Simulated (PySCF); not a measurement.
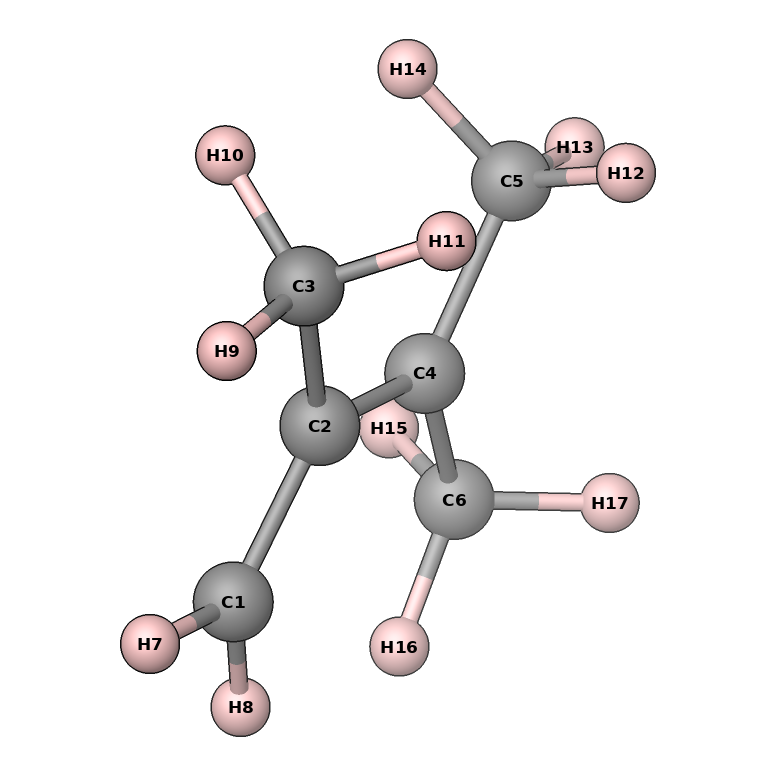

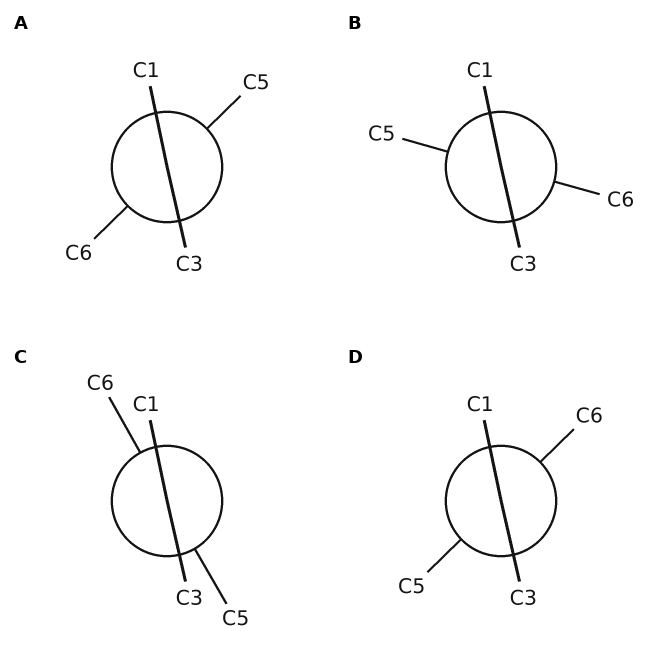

Distant atoms are faded towards the background colour. Bonds that would overlap in a projection are set slightly apart. State: charge +1, singlet. The computed structure is the end point of a PBE0-D3(BJ)/def2-SVP optimisation. No frequency run is at hand to confirm it as a minimum.

Which Newman projection shows the view along C2–C4, with C2 in front?

C. The torsion angle C3–C2–C4–C5 is −1°, synperiplanar (eclipsed).

Timing: the PBE0-D3(BJ)/def2-SVP geometry optimisation behind this (17 atoms in its input) needed 83 s (wall time) on one thread (processor not recorded).
